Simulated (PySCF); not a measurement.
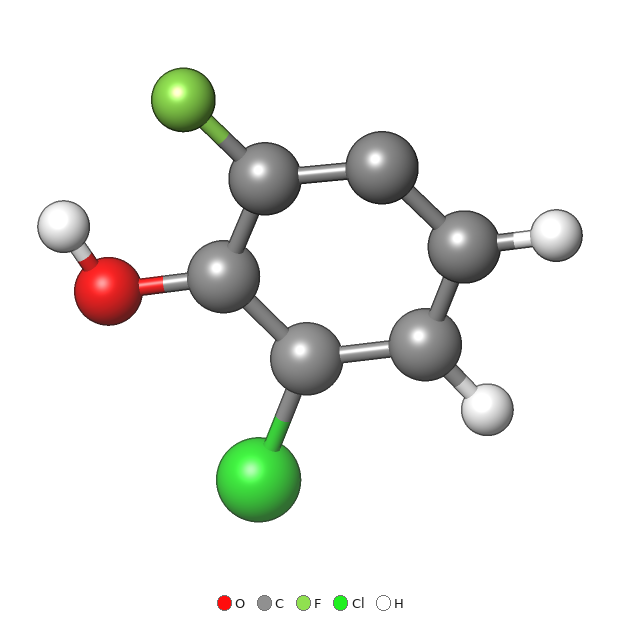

State: neutral, doublet. The computed structure is the end point of a GFN2-xTB optimisation. No frequency run is at hand to confirm it as a minimum. Method: UKS B3LYP, pcH-1 on C Cl F H O, non-relativistic (PySCF 2.14.0).

Estimate the isotropic g value.

2.00210.

What is the ⟨S²⟩ of the determinant?

0.757.

The PySCF run behind this (12 atoms in its input) took 78 s (wall time) on one thread of Arm Neoverse V1, with a peak memory of 1.1 GiB. The host was shared, so the time is rough.
